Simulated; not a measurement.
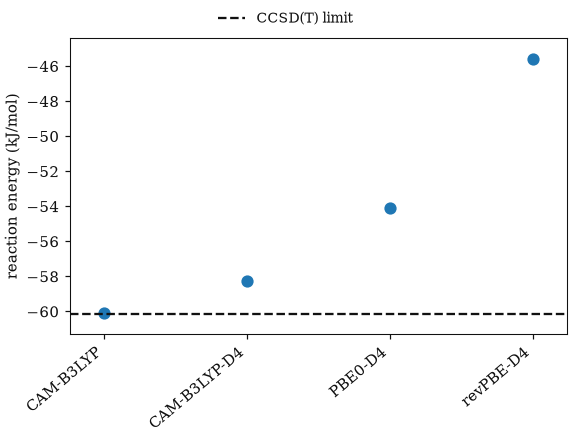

Electronic reaction energy of C₂H₈BFSi (BC(C)(F)[SiH3]) + C₂H₇BS (CCBS) → C₂H₉BSSi (CCBS[SiH3]) + C₂H₆BF (BC(C)F) (SMILES in brackets) at several levels (functionals in def2-TZVPP unless a basis is named), isolated molecules at PBE0-D4 triple-zeta geometries, minima by their frequencies, no zero-point or thermal terms. The line is frozen-core CCSD(T) at the basis limit (MP2 extrapolated from triple and quadruple zeta, plus CCSD(T) less MP2 in a smaller set). No dispersion term is added to CAM-B3LYP.

Q: Which level comes closest to the line (CCSD(T) limit), and which misses most?

A: Closest CAM-B3LYP (−60.1 kJ/mol), against −60.1 kJ/mol; farthest revPBE-D4 (−45.6 kJ/mol).

Q: Give the values.

A:
| level | kJ/mol | less CCSD(T) limit |
| --- | --- | --- |
| CAM-B3LYP | −60.1 | 0.0 |
| CAM-B3LYP-D4 | −58.3 | 1.9 |
| PBE0-D4 | −54.1 | 6.0 |
| revPBE-D4 | −45.6 | 14.5 |
| CCSD(T) limit | −60.1 | 0.0 |

Caveats: one conformer of each flexible molecule.
